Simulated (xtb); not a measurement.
Ts calculation of GeHSClF$_{2}$ (part 1 of 2)

System: GeHSClF$_{2}$, SMILES [F][Ge]([F])([SH])[Cl].
Method: GFN2-xTB (xtb 6.7.1 later snapshot).

The geometry was optimised with GFN2-xTB.

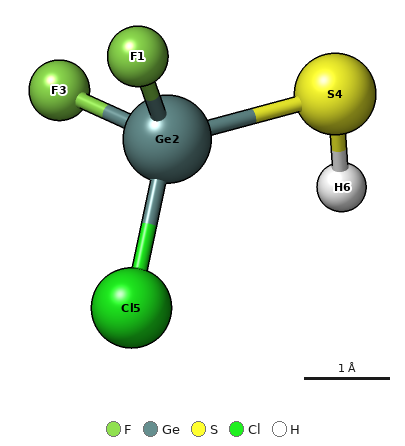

The structure (ball-and-stick view, seen at a tilt; atoms are numbered from 1 in the order of the input). Sticks mark near contacts. Bond lengths as drawn: Cl–Ge 2.09 Å, F–Ge 1.75 to 1.76 Å, Ge–S 2.21 Å and H–S 1.33 Å.

Input file (input.xyz):
```
6

F      1.21095    -1.06011     1.32930
Ge     0.31896    -0.30244     0.03426
F     -0.27625    -1.75439    -0.76060
S     -1.33815     0.88382     0.88910
Cl     1.65710     0.61492    -1.29026
H     -1.53062     1.55410    -0.24790
```

File .CHRG:
```
0
```

File .UHF:
```
0
```

File product.xyz:
```
6

F      0.204439    -0.452486    -1.714939
Ge     0.179711    -0.473283     0.048874
F      1.685714     0.411976     0.288932
S     -1.511294     0.761945     0.754601
Cl     0.425297    -2.427852     0.716889
H     -1.142428     1.785461    -0.015006
```

File xcontrol:
```
$path
   nrun=1
   npoint=25
   anopt=10
   kpush=0.003
   kpull=-0.005
   ppull=0.05
   alp=1.2
$end
```

Machine: 1 thread of Arm Neoverse V1, 24 GiB of memory available, shared host.

Command:
```bash
xtb input.xyz --gfn2 -I xcontrol --path product.xyz | tee input.out
```

Output:
```
* xtb version 6.7.1
   ID    Z sym.   atoms
    1    9 F      1, 3
    2   32 Ge     2
    3   16 S      4
    4   17 Cl     5
    5    1 H      6

           -------------------------------------------------
          |                Calculation Setup                |
           -------------------------------------------------

          program call               : xtb input.xyz --gfn2 -I xcontrol --path product.xyz
          coordinate file            : input.xyz
          omp threads                :                     1

           -------------------------------------------------
          |                 G F N 2 - x T B                 |
           -------------------------------------------------

      * Hamiltonian:
        H0-scaling (s, p, d)           1.850000    2.230000    2.230000
        zeta-weighting                 0.500000
      * Dispersion:
        s8                             2.700000
        a1                             0.520000
        a2                             5.000000
        s9                             5.000000
      * Repulsion:
        kExp                           1.500000    1.000000
        rExp                           1.000000
      * Coulomb:
        alpha                          2.000000
        third order                    shell-resolved
        anisotropic                    true
        a3                             3.000000
        a5                             4.000000
        cn-shift                       1.200000
        cn-exp                         4.000000
        max-rad                        5.000000

          ...................................................
          :                      SETUP                      :
          :.................................................:
          :  # basis functions                  39          :
          :  # atomic orbitals                  36          :
          :  # shells                           14          :
          :  # electrons                        32          :
          :  max. iterations                   250          :
          :  Hamiltonian                  GFN2-xTB          :
          :  restarted?                      false          :
          :  GBSA solvation                  false          :
          :  PC potential                    false          :
          :  electronic temp.          300.0000000     K    :
          :  accuracy                    1.0000000          :
          :  -> integral cutoff          0.2500000E+02      :
          :  -> integral neglect         0.1000000E-07      :
          :  -> SCF convergence          0.1000000E-05 Eh   :
          :  -> wf. convergence          0.1000000E-03 e    :
          :  Broyden damping             0.4000000          :
          :  net charge                          0          :
          :  unpaired electrons                  0          :
          ...................................................

 iter      E             dE          RMSdq      gap      omega  full diag
   1    -19.2419516 -0.192420E+02  0.104E+01    3.81       0.0  T
   2    -18.8186974  0.423254E+00  0.128E+01    5.57       1.0  T
   3    -19.8780717 -0.105937E+01  0.364E+00    4.06       1.0  T
   4    -19.8806630 -0.259124E-02  0.881E-01    3.83       1.0  T
   5    -19.8818669 -0.120389E-02  0.325E-01    3.83       1.0  T
   6    -19.8820250 -0.158117E-03  0.166E-01    3.83       1.0  T
   7    -19.8821253 -0.100314E-03  0.900E-02    3.84       1.0  T
   8    -19.8821435 -0.182499E-04  0.498E-02    3.84       1.0  T
   9    -19.8821471 -0.353351E-05  0.291E-02    3.84       1.4  T
  10    -19.8821490 -0.194059E-05  0.798E-03    3.84       5.1  T
  11    -19.8821491 -0.796346E-07  0.511E-03    3.84       8.0  T
  12    -19.8821491 -0.444036E-07  0.314E-03    3.84      13.0  T
  13    -19.8821492 -0.178311E-07  0.105E-03    3.84      38.9  T
  14    -19.8821492 -0.498569E-08  0.483E-04    3.84      84.5  T
  15    -19.8821492 -0.320426E-09  0.158E-04    3.84     258.6  T

   *** convergence criteria satisfied after 15 iterations ***

         #    Occupation            Energy/Eh            Energy/eV
      -------------------------------------------------------------
         1        2.0000           -1.0911662             -29.6921
       ...           ...                  ...                  ...
        10        2.0000           -0.5156935             -14.0327
        11        2.0000           -0.5116346             -13.9223
        12        2.0000           -0.5072389             -13.8027
        13        2.0000           -0.4884673             -13.2919
        14        2.0000           -0.4824240             -13.1274
        15        2.0000           -0.4780291             -13.0078
        16        2.0000           -0.4367953             -11.8858 (HOMO)
        17                         -0.2957594              -8.0480 (LUMO)
        18                         -0.1922481              -5.2313
        19                         -0.1534206              -4.1748
        20                         -0.1289452              -3.5088
        21                         -0.0940436              -2.5591
       ...                                ...                  ...
        36                          1.0945758              29.7849
      -------------------------------------------------------------
                  HL-Gap            0.1410358 Eh            3.8378 eV
             Fermi-level           -0.3662773 Eh           -9.9669 eV

 SCC (total)                   0 d,  0 h,  0 min,  0.007 sec
 SCC setup                      ...        0 min,  0.000 sec (  0.887%)
 Dispersion                     ...        0 min,  0.000 sec (  0.318%)
 classical contributions        ...        0 min,  0.000 sec (  0.065%)
 integral evaluation            ...        0 min,  0.001 sec ( 13.142%)
 iterations                     ...        0 min,  0.004 sec ( 63.890%)
 molecular gradient             ...        0 min,  0.001 sec ( 20.482%)
 printout                       ...        0 min,  0.000 sec (  1.041%)

         :::::::::::::::::::::::::::::::::::::::::::::::::::::
         ::                     SUMMARY                     ::
         :::::::::::::::::::::::::::::::::::::::::::::::::::::
         :: total energy             -19.859318118941 Eh    ::
         :: gradient norm              0.000588696548 Eh/a0 ::
         :: HOMO-LUMO gap              3.837780457460 eV    ::
         ::.................................................::
         :: SCC energy               -19.882146562063 Eh    ::
         :: -> isotropic ES            0.014008916202 Eh    ::
         :: -> anisotropic ES         -0.001191658008 Eh    ::
         :: -> anisotropic XC          0.000078138073 Eh    ::
         :: -> dispersion             -0.004795736400 Eh    ::
         :: repulsion energy           0.022828443122 Eh    ::
         :: add. restraining           0.000000000000 Eh    ::
         :: total charge               0.000000000000 e     ::
         :::::::::::::::::::::::::::::::::::::::::::::::::::::

           -------------------------------------------------
          |                Property Printout                |
           -------------------------------------------------

    * Orbital Energies and Occupations

         #    Occupation            Energy/Eh            Energy/eV
      -------------------------------------------------------------
         1        2.0000           -1.0911662             -29.6921
       ...           ...                  ...                  ...
         4        2.0000           -0.7621732             -20.7398
         5        2.0000           -0.6564024             -17.8616
         6        2.0000           -0.5451269             -14.8337
         7        2.0000           -0.5347542             -14.5514
         8        2.0000           -0.5322800             -14.4841
         9        2.0000           -0.5286088             -14.3842
        10        2.0000           -0.5156935             -14.0327
        11        2.0000           -0.5116346             -13.9223
        12        2.0000           -0.5072389             -13.8027
        13        2.0000           -0.4884673             -13.2919
        14        2.0000           -0.4824240             -13.1274
        15        2.0000           -0.4780291             -13.0078
        16        2.0000           -0.4367953             -11.8858 (HOMO)
        17                         -0.2957594              -8.0480 (LUMO)
        18                         -0.1922481              -5.2313
        19                         -0.1534206              -4.1748
        20                         -0.1289452              -3.5088
        21                         -0.0940436              -2.5591
        22                         -0.0469439              -1.2774
        23                         -0.0373453              -1.0162
        24                         -0.0339448              -0.9237
        25                         -0.0270951              -0.7373
        26                         -0.0268703              -0.7312
        27                          0.0148030               0.4028
       ...                                ...                  ...
        36                          1.0945758              29.7849
      -------------------------------------------------------------
                  HL-Gap            0.1410358 Eh            3.8378 eV
             Fermi-level           -0.3662773 Eh           -9.9669 eV

     #   Z          covCN         q      C6AA      α(0)
     1   9          0.715    -0.237    11.637     4.028
     2  32          3.136     0.443   198.921    27.063
     3   9          0.715    -0.245    11.721     4.043
     4  16          1.812    -0.112   145.718    20.318
     5  17          0.817    -0.040   100.314    15.322
     6   1          0.923     0.191     1.146     1.674

 Mol. C6AA /au·bohr⁶  :       1901.065851
 Mol. C8AA /au·bohr⁸  :      98443.992725
 Mol. α(0) /au        :         72.448087

Wiberg/Mayer (AO) data.
largest (>0.10) Wiberg bond orders for each atom

 ---------------------------------------------------------------------------
     #   Z sym  total        # sym  WBO       # sym  WBO       # sym  WBO
 ---------------------------------------------------------------------------
     1   9      1.265 --     2      1.054
     2  32      4.223 --     5      1.138     1      1.054     3      1.029
                             4      0.960
     3   9      1.253 --     2      1.029
     4  16      2.233 --     2      0.960     6      0.917     5      0.174
     5  17      1.462 --     2      1.138     4      0.174
     6   1      0.964 --     4      0.917
 ---------------------------------------------------------------------------

Topologies differ in total number of bonds
Writing topology from bond orders to xtbtopo.mol

molecular dipole:
                 x           y           z       tot (Debye)
 q only:       -0.542       1.362      -0.395
   full:       -0.221       1.252      -0.609       3.582
molecular quadrupole (traceless):
                xx          xy          yy          xz          yz          zz
 q only:        1.710      -1.175      -0.636      -0.740      -0.681      -1.073
  q+dip:        2.068       0.071      -1.419      -0.539      -1.629      -0.649
   full:        2.200      -0.720      -1.694      -0.616      -1.688      -0.506

           -------------------------------------------------
          | TOTAL ENERGY              -19.859318118941 Eh   |
          | GRADIENT NORM               0.000588696548 Eh/α |
          | HOMO-LUMO GAP               3.837780457460 eV   |
           -------------------------------------------------
           -------------------------------------------------
          |                     P A T H                     |
          |            RMSD-Push/Pull Path Finder           |
           -------------------------------------------------
 reading reference structures from product.xyz ...
reactant product RMSD :    1.510
initial k push/pull (in code xNat) :    0.003   -0.005
initial Gaussian width (1/Bohr)    :    1.200
# refinement runs                  :   1
# of 'an'-optimization steps       :  10
# optlevel                         :   0
```

The xtb run behind this (6 atoms in its input) took 1.9 s on one thread of Arm Neoverse V1. The machine was shared with other jobs.
